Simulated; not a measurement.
## AgSnW in the AlB2 type: electron–phonon coupling and resistivity

How good a conductor is AgSnW in the AlB2 type when only phonons scatter, and how much computing does the answer need?

Main program and level: unnamed code; DFT PBE, scalar-relativistic, plane waves, PAW; PAW set soft_1.

The structure was built from a prototype and need not be the compound's stable phase.

## Step 1: Set-up

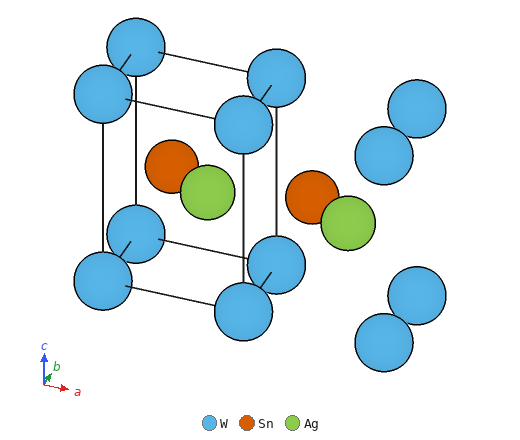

The starting structure, seen slightly off an axis (tungsten blue, tin orange, silver green). 2×1×1 cells are drawn. Some periodic images of atoms are drawn too.

Structure file:

```cif
data_structure
_symmetry_space_group_name_H-M 'P-6m2'
_symmetry_Int_Tables_number 187
_cell_length_a 4.0382
_cell_length_b 4.0382
_cell_length_c 4.2401
_cell_angle_alpha 90.000
_cell_angle_beta 90.000
_cell_angle_gamma 120.000
_cell_volume 59.88
loop_
_atom_site_label
_atom_site_type_symbol
_atom_site_symmetry_multiplicity
_atom_site_Wyckoff_symbol
_atom_site_fract_x
_atom_site_fract_y
_atom_site_fract_z
_atom_site_occupancy
W1 W 1 a 0.00000 0.00000 0.00000 1
Sn1 Sn 1 d 0.33333 0.66667 0.50000 1
Ag1 Ag 1 f 0.66667 0.33333 0.50000 1
```

## Step 2: Rough relaxation

The start is far from rest, so a relaxation with loose thresholds does the first part.

input.yaml

```yaml
crystal:
  lattice:
    - [4.03823, 0.0, 0.0]
    - [-2.01912, 3.49721, 0.0]
    - [0.0, 0.0, 4.24015]
  atoms:
    - { symbol: W, position: [0.0, 0.0, 0.0] }
    - { symbol: Sn, position: [0.33333333, 0.66666667, 0.5] }
    - { symbol: Ag, position: [0.66666667, 0.33333333, 0.5] }
kpoints:
  mp_grid: { grid: [6, 6, 6] }
hamiltonian:
  xc: pbe
  pseudopotentials: { kind: paw, paw: { folder: soft_1 } }
scf:
  occupations: { method: gaussian, width: 0.1 }
output:
  forces: true
  stress: true
  eigenvalues: true
relax:
  adjacent_minimum: "off"
  f_tol: 0.05
  max_steps: 80
  cell: { stress_tol: 0.5 }
```

Started as:

```
dft run input.yaml --threads 4 --pin off --max-ram 12288MiB --backend cpu --events-out ev --progress --plain --runs-dir out
```

Numbers of over 12 decimals in the logs are rounded to 6 here.

What it wrote:

```text
The last accepted step is kept in <dir> (removed where the run ends without a failure and the disk answers)
Engine: dft, aarch64-unknown-linux-gnu
Pseudopotentials: kind: paw
Pseudopotential: W, paw, valence charge 14, recommended cutoff 420 eV (normal), soft_1/W.paw
Pseudopotential: Sn, paw, valence charge 14, recommended cutoff 420 eV (normal), soft_1/Sn.paw
Pseudopotential: Ag, paw, valence charge 19, recommended cutoff 420 eV (normal), soft_1/Ag.paw
Functional definition: PBE
  parameter kappa = 0.804
  parameter beta = 0.066725
  exchange = pbe_x(kappa = kappa, mu = beta*pi^2/3)
  correlation = pbe_c(beta = beta)
Crystal: 3 atoms, lattice volume = 59.882 Å³
Basis set: ecut = 420 eV, 1191 PW (Γ), exchange–correlation on 54×54×60 points (8 copies of the dense FFT grid, shifted against one another)
Bands: 29, of which v1, the nominal top of the filled ones, is band 24 counted from 1 (23 counted from 0)
Symmetry: 12 space group operations
Space group: P-6m2 (ITA 187), of the structure as read, at distance tolerance 3.9e-5 Å
k-points: 28 of 216 (time reversal used)
Non-local potential: W, projectors of the file, l = 0: 3, l = 1: 2, l = 2: 2, l = 3: 1
Non-local potential: Sn, projectors of the file, l = 0: 2, l = 1: 2, l = 2: 2, l = 3: 1
Non-local potential: Ag, projectors of the file, l = 0: 3, l = 1: 2, l = 2: 2, l = 3: 1
PAW form: soft (Blöchl's): semilocal exchange-correlation on the pseudo side does not see the compensation charge
PAW one-centre angular grid: W, 590 points (default); XC on 64 Gauss nodes
PAW one-centre angular grid: Sn, 590 points (default); XC on 64 Gauss nodes
PAW one-centre angular grid: Ag, 590 points (default); XC on 64 Gauss nodes
Initial density: superposition of atomic densities (chi_scale 0.1, normalization cell, long waves kept (reshape's long-wave potential 0.00 eV rms))
Initial wavefunctions: pseudopotential atomic-orbital guess
Functional: x = pbe(κ = 0.804, μ = 0.219515), c = pbe(β = 0.066725)
SCF iter   1: F=—  HF=-23996.213284 eV  |F-HF|=—  |Δ(HF+E_count)|=         —  Δρ=6.20e-2  dr2=3.81e0  ethr=3.10e-3  ⟨swp⟩=6.0  Hψ=3349  notcnv=0
preconditioner: auto → Kerker (q_TF=auto, 2.620 Å⁻¹)  [metal: Δε(μ)=0.054 eV  Ē_g=13.355 eV  σ=0.100 eV  W_gap=0.28  n_scr=20 (ndim 8)  ℏωp=26.7 eV  f_vac=0.000  D(μ)=2.68/eV (n_scr^D=20)]
SCF iter   2: F=—  HF=-23995.445252 eV  |F-HF|=—  |Δ(HF+E_count)|=   7.68e-1  Δρ=2.61e-2  dr2=5.95e-1  ethr=3.10e-3  ⟨swp⟩=2.3  Hψ=1450  notcnv=0  defer=14
SCF iter   3: F=—  HF=-23995.316280 eV  |F-HF|=—  |Δ(HF+E_count)|=   1.29e-1  Δρ=7.12e-3  dr2=1.99e-2  ethr=1.27e-3  ⟨swp⟩=2.0  Hψ=1068  notcnv=0  defer=14
SCF iter   4: F=—  HF=-23995.320042 eV  |F-HF|=—  |Δ(HF+E_count)|=   3.76e-3  Δρ=3.71e-3  dr2=7.72e-3  ethr=4.24e-5  ⟨swp⟩=2.0  Hψ=1179  notcnv=0  defer=14
SCF iter   5: F=—  HF=-23995.319284 eV  |F-HF|=—  |Δ(HF+E_count)|=   7.58e-4  Δρ=8.30e-4  dr2=3.93e-4  ethr=1.64e-5  ⟨swp⟩=2.4  Hψ=1344  notcnv=0  defer=13
SCF iter   6: F=—  HF=-23995.319343 eV  |F-HF|=—  |Δ(HF+E_count)|=   5.92e-5  Δρ=1.76e-4  dr2=1.87e-5  ethr=8.36e-7  ⟨swp⟩=2.1  Hψ=1035  notcnv=0  defer=13
SCF iter   7: F=—  HF=-23995.319335 eV  |F-HF|=—  |Δ(HF+E_count)|=   7.97e-6  Δρ=7.88e-5  dr2=3.99e-6  ethr=3.97e-8  ⟨swp⟩=2.0  Hψ=1226  notcnv=0  defer=13
SCF iter   8: F=—  HF=-23995.319335 eV  |F-HF|=—  |Δ(HF+E_count)|=   7.21e-7  Δρ=2.31e-5  dr2=5.79e-7  ethr=8.49e-9  ⟨swp⟩=2.8  Hψ=1494  notcnv=0  defer=13
SCF iter   9: F=-23995.319334 eV  HF=-23995.319334 eV  |F-HF|=1.67e-8  |Δ(HF+E_count)|=   7.55e-8  Δρ=6.36e-6  dr2=3.50e-8  ethr=2.13e-10  ⟨swp⟩=8.4  Hψ=3060  notcnv=0
SCF 1 converged in 9 iterations: F = -23995.319334 eV  dr2 = 3.50e-8
  greatest PAW one-centre occupation: 1.002 electrons in one spin orbital (limit 2), on the Ag atom at site 2 (counted from 0), in its partial waves of l = 0
relax step   1: F+E_penalty+E_count = -23995.31933443 eV  Δ(F+E_penalty+E_count) = +0.000e0 eV  max|allowed force component| = 1.110e-16 eV/Å  Δτ_max = 0.0000 Å  P = +12.027 GPa  Ω = 59.882 Å³  (9 SCF iters, dr2 threshold 1.00e-7 eV, accepted)
Crystal: 3 atoms, lattice volume = 61.823 Å³
Basis set: ecut = 420 eV, 1207 PW (Γ), exchange–correlation on 54×54×60 points (8 copies of the dense FFT grid, shifted against one another)
Initial density: handed on by an earlier stage of this run
Initial wavefunctions: those handed on with the density
iter 1 solved again at ethr=5.07e-5 eV; its pass at ethr=3.10e-3 eV (dr2=2.38e-2 eV) is discarded
SCF iter   1: F=—  HF=-23996.310385 eV  |F-HF|=—  |Δ(HF+E_count)|=         —  Δρ=6.13e-3  dr2=2.38e-2  ethr=5.07e-5  ⟨swp⟩=1.0  Hψ=4613  notcnv=0
preconditioner: auto → Kerker (q_TF=auto, 2.606 Å⁻¹)  [metal: Δε(μ)=0.044 eV  Ē_g=12.635 eV  σ=0.100 eV  W_gap=0.24  n_scr=20 (ndim 8)  ℏωp=26.3 eV  f_vac=0.000  D(μ)=3.92/eV (n_scr^D=40)]
SCF iter   2: F=—  HF=-23996.306756 eV  |F-HF|=—  |Δ(HF+E_count)|=   3.63e-3  Δρ=3.10e-3  dr2=5.30e-3  ethr=5.05e-5  ⟨swp⟩=2.0  Hψ=914  notcnv=0
SCF iter   3: F=—  HF=-23996.306621 eV  |F-HF|=—  |Δ(HF+E_count)|=   1.34e-4  Δρ=1.02e-3  dr2=6.32e-4  ethr=1.13e-5  ⟨swp⟩=1.4  Hψ=874  notcnv=0
SCF iter   4: F=—  HF=-23996.306637 eV  |F-HF|=—  |Δ(HF+E_count)|=   1.52e-5  Δρ=3.03e-4  dr2=8.29e-5  ethr=1.34e-6  ⟨swp⟩=2.0  Hψ=1074  notcnv=0
SCF iter   5: F=—  HF=-23996.306666 eV  |F-HF|=—  |Δ(HF+E_count)|=   2.93e-5  Δρ=1.03e-4  dr2=8.64e-6  ethr=1.76e-7  ⟨swp⟩=2.2  Hψ=1015  notcnv=0
SCF iter   6: F=—  HF=-23996.306665 eV  |F-HF|=—  |Δ(HF+E_count)|=   8.66e-7  Δρ=3.53e-5  dr2=1.09e-6  ethr=1.84e-8  ⟨swp⟩=2.1  Hψ=1010  notcnv=0
SCF iter   7: F=-23996.306665 eV  HF=-23996.306665 eV  |F-HF|=3.92e-8  |Δ(HF+E_count)|=   1.82e-7  Δρ=1.16e-5  dr2=1.05e-7  ethr=6.38e-10  ⟨swp⟩=6.1  Hψ=3322  notcnv=0
SCF 2 converged in 7 iterations: F = -23996.306665 eV  dr2 = 1.05e-7
relax step   2: F+E_penalty+E_count = -23996.30666479 eV  Δ(F+E_penalty+E_count) = -9.873e-1 eV  max|allowed force component| = 6.785e-17 eV/Å  Δτ_max = 0.0000 Å  P = +1.367 GPa  Ω = 61.823 Å³  energy of the carried Pulay correction = -9.749e-4 eV  (7 SCF iters, dr2 threshold 3.00e-7 eV, accepted)
Crystal: 3 atoms, lattice volume = 60.548 Å³
Basis set: ecut = 420 eV, 1195 PW (Γ), exchange–correlation on 54×54×60 points (8 copies of the dense FFT grid, shifted against one another)
iter 1 solved again at ethr=2.94e-5 eV; its pass at ethr=3.10e-3 eV (dr2=1.38e-2 eV) is discarded
SCF iter   1: F=—  HF=-23996.823709 eV  |F-HF|=—  |Δ(HF+E_count)|=         —  Δρ=4.22e-3  dr2=1.37e-2  ethr=2.94e-5  ⟨swp⟩=2.0  Hψ=4241  notcnv=0
[...]
relax step   5: F+E_penalty+E_count = -23997.68405914 eV  Δ(F+E_penalty+E_count) = -4.068e-1 eV  max|allowed force component| = 1.604e-16 eV/Å  Δτ_max = 0.0000 Å  P = +0.273 GPa  Ω = 57.323 Å³  energy of the carried Pulay correction = +2.444e-4 eV  (6 SCF iters, dr2 threshold 3.00e-7 eV, accepted)
relax step   6: F+E_penalty+E_count = -23998.14116968 eV  Δ(F+E_penalty+E_count) = -4.571e-1 eV  max|allowed force component| = 1.234e-16 eV/Å  Δτ_max = 0.0000 Å  P = +0.401 GPa  Ω = 55.940 Å³  energy of the carried Pulay correction = +6.234e-4 eV  (6 SCF iters, dr2 threshold 3.00e-7 eV, accepted)
relax step   7: F+E_penalty+E_count = -23998.50876274 eV  Δ(F+E_penalty+E_count) = -3.676e-1 eV  max|allowed force component| = 4.626e-17 eV/Å  Δτ_max = 0.0000 Å  P = +3.475 GPa  Ω = 53.951 Å³  energy of the carried Pulay correction = +1.294e-3 eV  (6 SCF iters, dr2 threshold 3.00e-7 eV, accepted)
relax step   8: F+E_penalty+E_count = -23998.63712489 eV  Δ(F+E_penalty+E_count) = -1.284e-1 eV  max|allowed force component| = 4.664e-17 eV/Å  Δτ_max = 0.0000 Å  P = +5.087 GPa  Ω = 53.250 Å³  energy of the carried Pulay correction = +1.391e-3 eV  (6 SCF iters, dr2 threshold 3.00e-7 eV, accepted)
relax step   9: F+E_penalty+E_count = -23998.63419104 eV  Δ(F+E_penalty+E_count) = +2.934e-3 eV  max|allowed force component| = 1.696e-17 eV/Å  Δτ_max = 0.0000 Å  P = -5.344 GPa  Ω = 56.920 Å³  energy of the carried Pulay correction = -1.495e-4 eV  (7 SCF iters, dr2 threshold 3.00e-7 eV, rejected (line search))
relax step  10: F+E_penalty+E_count = -23998.66855008 eV  Δ(F+E_penalty+E_count) = -3.143e-2 eV  max|allowed force component| = 7.324e-17 eV/Å  Δτ_max = 0.0000 Å  P = +1.533 GPa  Ω = 54.321 Å³  energy of the carried Pulay correction = +9.520e-4 eV  (7 SCF iters, accepted)
relax step  11: F+E_penalty+E_count = -23998.67144216 eV  Δ(F+E_penalty+E_count) = -2.892e-3 eV  max|allowed force component| = 2.390e-17 eV/Å  Δτ_max = 0.0000 Å  P = +0.024 GPa  Ω = 54.827 Å³  energy of the carried Pulay correction = +7.433e-4 eV  (6 SCF iters, dr2 threshold 3.00e-7 eV, accepted)
relax step  12: F+E_penalty+E_count = -23998.68858097 eV  Δ(F+E_penalty+E_count) = -1.714e-2 eV  max|allowed force component| = 2.698e-17 eV/Å  Δτ_max = 0.0000 Å  P = +0.587 GPa  Ω = 54.827 Å³  stress off target by 8.69e-1 GPa  SCF on the basis re-selected at this cell (its energy is not comparable with the rows above)  (6 SCF iters)
relax step  13: F+E_penalty+E_count = -23998.68932558 eV  Δ(F+E_penalty+E_count) = -7.446e-4 eV  max|allowed force component| = 1.388e-17 eV/Å  Δτ_max = 0.0000 Å  P = +0.059 GPa  Ω = 55.039 Å³  energy of the carried Pulay correction = -8.210e-5 eV  (6 SCF iters, dr2 threshold 3.00e-7 eV, accepted)
iter 1 solved again at ethr=4.22e-8 eV; its pass at ethr=3.10e-3 eV (dr2=1.98e-5 eV) is discarded
SCF iter   1: F=—  HF=-23998.689395 eV  |F-HF|=—  |Δ(HF+E_count)|=         —  Δρ=9.15e-6  dr2=8.26e-9  ethr=4.22e-8  ⟨swp⟩=4.4  Hψ=5570  notcnv=0
preconditioner: auto → none  [metal: Δε(μ)=0.024 eV  Ē_g=13.114 eV  σ=0.100 eV  W_gap=0.13  n_scr=8 (ndim 8)  ℏωp=27.9 eV  f_vac=0.000  D(μ)=2.15/eV (n_scr^D=8)]
SCF iter   2: F=—  HF=-23998.689406 eV  |F-HF|=—  |Δ(HF+E_count)|=   1.08e-5  Δρ=4.22e-6  dr2=2.05e-9  ethr=1.76e-11  ⟨swp⟩=2.4  Hψ=1512  notcnv=0
iter 3 did not close the SCF: its close was put off for the readings that it lacked (scf_convergence_deferred on its scf_iter line)
SCF iter   3: F=-23998.689406 eV  HF=-23998.689406 eV  |F-HF|=6.58e-10  |Δ(HF+E_count)|=   2.44e-9  Δρ=1.78e-6  dr2=2.25e-10  ethr=4.37e-12  ⟨swp⟩=2.2  Hψ=1102  notcnv=0
iter 4 did not close the SCF: its close was put off for the readings that it lacked (scf_convergence_deferred on its scf_iter line)
SCF iter   4: F=-23998.689406 eV  HF=-23998.689406 eV  |F-HF|=0.00e0  |Δ(HF+E_count)|=  7.09e-10  Δρ=1.38e-7  dr2=4.77e-12  ethr=1.00e-12  ⟨swp⟩=2.0  Hψ=1117  notcnv=0
iter 5 did not close the SCF: its close was put off for the readings that it lacked (scf_convergence_deferred on its scf_iter line)
SCF iter   5: F=-23998.689406 eV  HF=-23998.689406 eV  |F-HF|=3.64e-12  |Δ(HF+E_count)|=    0.00e0  Δρ=3.34e-8  dr2=2.87e-13  ethr=1.00e-12  ⟨swp⟩=1.0  Hψ=812  notcnv=0
iter 6 did not close the SCF: its close was put off for the readings that it lacked (scf_convergence_deferred on its scf_iter line)
SCF iter   6: F=-23998.689406 eV  HF=-23998.689406 eV  |F-HF|=3.64e-12  |Δ(HF+E_count)|=  3.64e-12  Δρ=8.30e-9  dr2=3.47e-14  ethr=1.00e-12  ⟨swp⟩=1.0  Hψ=812  notcnv=0
SCF iter   7: F=-23998.689406 eV  HF=-23998.689406 eV  |F-HF|=7.28e-12  |Δ(HF+E_count)|=  3.64e-12  Δρ=1.73e-9  dr2=1.15e-15  ethr=1.00e-12  ⟨swp⟩=1.0  Hψ=1736  notcnv=0
SCF 14 converged in 7 iterations: F = -23998.689406 eV  dr2 = 1.15e-15
relax step  14: F+E_penalty+E_count = -23998.68940594 eV  Δ(F+E_penalty+E_count) = -8.036e-5 eV  max|allowed force component| = 1.156e-17 eV/Å  Δτ_max = 0.0000 Å  P = +0.058 GPa  Ω = 55.039 Å³  stress off target by 8.27e-2 GPa  SCF on the basis re-selected at this cell (its energy is not comparable with the rows above)  (7 SCF iters)
basis re-selected at this cell: Δ(F+E_penalty+E_count) = -8.036e-5 eV, ΔP = -0.000 GPa vs the last step (what re-selecting the basis moved, of the pressure what is left beyond the Pulay correction that the steps carried, after the strain that the cell walked since its last selection, with what the two solves' SCF thresholds leave and, on support functions, any second-order correction that the steps lacked; it is no m [...]
SCF converged after 7 iterations
Free energy (F): -23998.689406 eV
Harris-Foulkes:  -23998.689406 eV  (|F-HF|=7.28e-12)
Internal energy: -23998.678669 eV  (E = F + TS)
E sigma→0 (E₀):  -23998.684037 eV
Entropy (-TS):   -0.010737 eV (-3.579 meV/atom)
Fermi energy:    17.673328 eV
--- Per-component energies (eV) ---
  E_band       = -378.604502
  E_kinetic    = 1056.380532
  E_local      = -3707.021547  (includes V_loc(G=0)·N_el)
  E_nonlocal   = 151.564284
  E_hartree    = 1808.882911
  E_xc         = -551.634145
  E_vxc        = -512.028984  (∫ρ·V_xc dr)
  E_paw        = -16902.619992  (= ΣΔE_a)
  E_vpaw       = -985.265420  (= ΣTr[D̂ρ^β])
  E_aug_tail   = 0.000813  (compensation charges beyond the density's cutoff)
  E_ewald      = -5854.231524
  E_smearing   = -0.010737  (= −TS)
  E_closure    = -0.000000  (closes the sum)
  Σ components = -23998.689406   (vs F -23998.689406, Δ=0.00e0)
--- Forces (eV/Å), atoms counted from 1 ---
  atom   1  W     -0.00000000     0.00000000     0.00000000
  atom   2  Sn     0.00000000     0.00000000     0.00000000
  atom   3  Ag    -0.00000000     0.00000000     0.00000000
  max |Σ_I F_I| component: 4.63e-17 eV/Å
--- Stress (GPa, compression-positive) ---
        0.082659       0.000000       0.000000
        0.000000       0.082659      -0.000000
        0.000000      -0.000000       0.009546
  P = ⅓ Tr σ = 0.0583 GPa (0.583 kbar)
--- Band table (eV; the first three rows and the last of 28) ---
  k-point 0: bands = [... 20 lower, 14.5711, 14.5711, 17.4800, 19.5714, 19.5714, 19.7260, 19.7260, 22.5520, ... 1 higher]
  k-point 1: bands = [... 20 lower, 15.2518, 15.3148, 17.7566, 17.8114, 17.8114, 21.1411, 21.5230, 21.5230, ... 1 higher]
  k-point 2: bands = [... 20 lower, 16.5126, 16.5126, 16.6649, 16.6649, 18.5609, 19.8450, 21.3331, 21.3331, ... 1 higher]
  k-point 27: bands = [... 20 lower, 15.2045, 16.2695, 16.5471, 17.9077, 18.6277, 19.1722, 19.2584, 21.1963, ... 1 higher]
--- Relaxed structure (12 steps of the walk, 11 accepted, 2 SCFs on fresh bases) ---
  F+E_penalty+E_count = -23998.68940594 eV   max|allowed force component| = 1.156e-17 eV/Å   (the final SCF, on the basis selected at the relaxed cell)
  cell:  # Å, volume = 55.0390 Å³
    - [4.717530, 3.3723524897921427e-6, 0.0]
    - [-2.358768, 4.085499, 0.0]
    - [0.0, 0.0, 2.855685]
  atoms:
    - { symbol: W, position: [0, 0, 0.0] }
    - { symbol: Sn, position: [0.333333, 0.666667, 0.500000] }
    - { symbol: Ag, position: [0.666667, 0.333333, 0.500000] }
```

It took 22 s on 4 threads of Arm Neoverse V1, shared host; peak memory 0.42 GiB; 79 s of CPU time.

Relaxation path:

| step | energy less that of the first step (eV) | largest force component (eV/Å) | pressure (GPa) | volume (Å³) |
| --- | --- | --- | --- | --- |
| 1 | 0.0000 | 0.0000 | 12.03 | 59.88 |
| 2 | -0.9873 | 0.0000 | 1.37 | 61.82 |
| 3 | -1.5025 | 0.0000 | 0.18 | 60.55 |
| 4 | -1.9579 | 0.0000 | -0.22 | 59.04 |
| 5 | -2.3647 | 0.0000 | 0.27 | 57.32 |
| 6 | -2.8218 | 0.0000 | 0.40 | 55.94 |
| 7 | -3.1894 | 0.0000 | 3.48 | 53.95 |
| 8 | -3.3178 | 0.0000 | 5.09 | 53.25 |
| 9 | -3.3149 | 0.0000 | -5.34 | 56.92 |
| 10 | -3.3492 | 0.0000 | 1.53 | 54.32 |
| 11 | -3.3521 | 0.0000 | 0.02 | 54.83 |
| 12* | -3.3692 | 0.0000 | 0.59 | 54.83 |
| 13 | -3.3700 | 0.0000 | 0.06 | 55.04 |
| 14* | -3.3701 | 0.0000 | 0.06 | 55.04 |

Relaxation steps marked * repeat the geometry before them on a plane-wave basis chosen anew for their cell, so energy and pressure can jump there. Relaxation step 9 was tried and not accepted.

Forces are held to the 12 operations that the run works with; a distortion that breaks them can't arise in this run.

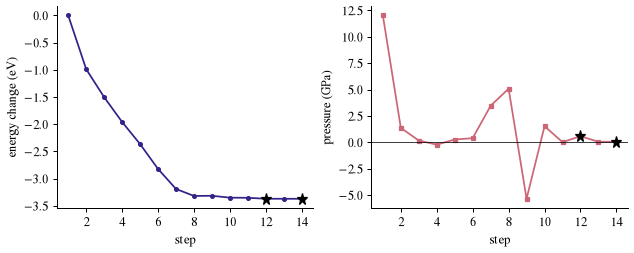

Energy and pressure along the relaxation. Stars mark steps on a basis chosen anew.

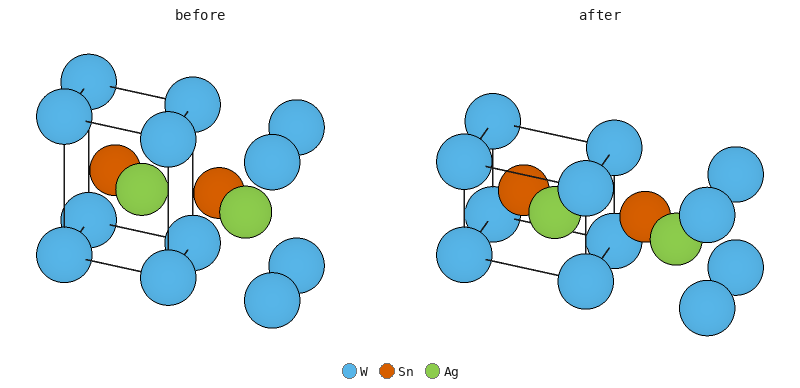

The structure before and after the relaxation, drawn at the same scale.

| cell as run | before | after | change |
| --- | --- | --- | --- |
| a (Å) | 4.038 | 4.718 | +16.8 % |
| b (Å) | 4.038 | 4.718 | +16.8 % |
| c (Å) | 4.240 | 2.856 | -32.7 % |
| volume (Å³/atom) | 19.96 | 18.35 | -8.1 % |

The relaxed structure:

```xyz
3
Lattice="4.7175 0.0000 0.0000 -2.3588 4.0855 0.0000 0.0000 0.0000 2.8557" Properties=species:S:1:pos:R:3 pbc="T T T"
W     0.0000    0.0000    0.0000
Sn    0.0000    2.7237    1.4278
Ag    2.3588    1.3618    1.4278
```

This step gave:

| Quantity | Value |
| --- | --- |
| pressure | 0.05829 GPa |
| volume per atom | 18.35 Å³/atom |
| metallic on mesh | yes |
| gap on the k-mesh | 0 eV |

The largest force is now zero by symmetry and the largest stress component 0.083 GPa.

## Step 3: Relaxing cell and atoms

The structure is brought to rest under this functional.

input.yaml, the sections that differ from step 2:

```yaml
crystal:
  lattice:
    - [4.7175297827, 3.3724e-06, 0.0]
    - [-2.3587678119, 4.0854989487, 0.0]
    - [0.0, 0.0, 2.8556848109]
  atoms:
    - { symbol: W, position: [0.0, 0.0, 0.0] }
    - { symbol: Sn, position: [0.3333333333, 0.6666666667, 0.5] }
    - { symbol: Ag, position: [0.6666666667, 0.3333333333, 0.5] }
kpoints:
  mp_grid: { grid: [9, 9, 10] }
relax:
  adjacent_minimum: "off"
  f_tol: 0.005
  max_steps: 80
  cell: { stress_tol: 0.05 }
# hamiltonian, scf, output: as in step 2
```

What it wrote:

```text
[the first part of the log is left out]
  E_vxc        = -512.030319  (∫ρ·V_xc dr)
  E_paw        = -16902.646189  (= ΣΔE_a)
  E_vpaw       = -985.301746  (= ΣTr[D̂ρ^β])
  E_aug_tail   = 0.000813  (compensation charges beyond the density's cutoff)
  E_ewald      = -5853.335865
  E_smearing   = -0.011023  (= −TS)
  E_closure    = 0.000000  (closes the sum)
  Σ components = -23998.691901   (vs F -23998.691901, Δ=0.00e0)
[...]
--- Stress (GPa, compression-positive) ---
        0.000997      -0.000000       0.000000
       -0.000000       0.000997       0.000000
        0.000000       0.000000      -0.000883
  P = ⅓ Tr σ = 0.0004 GPa (0.004 kbar)
--- Band table (eV; the first three rows and the last of 72) ---
[...]
--- Relaxed structure (3 steps of the walk, 2 accepted, 1 SCFs on fresh bases) ---
[...]
cell:  # Å, volume = 55.0639 Å³
    - [4.717201, 3.3721453797447747e-6, 0]
    - [-2.358603, 4.085214, 0]
    - [0, 0, 2.857377]
  atoms:
    - { symbol: W, position: [0, 0, 0] }
    - { symbol: Sn, position: [0.333333, 0.666667, 0.500000] }
    - { symbol: Ag, position: [0.666667, 0.333333, 0.500000] }
```

Run time: 15 s. Hardware: 4 threads; peak memory 0.48 GiB; 57 s of CPU time.

Little changed from the start: no atom moved by 0.005 Å and no cell edge by 0.1 %.

Numbers from this step:

```yaml
pressure: 3.70e-4 GPa
```

The largest force is now zero by symmetry and the largest stress component 1.0e-3 GPa.

(Continued in part 2 of 4.)

[Logs are printed without paths, hosts, clocks, repeated set-up lines and the standing remarks that a program may print on its own settings, such as how far it seeks lower states.]

[Hosts, paths, dates, database ids (printed as entryN), source tags and the programs' standing remarks are cut or masked in the printed files.]
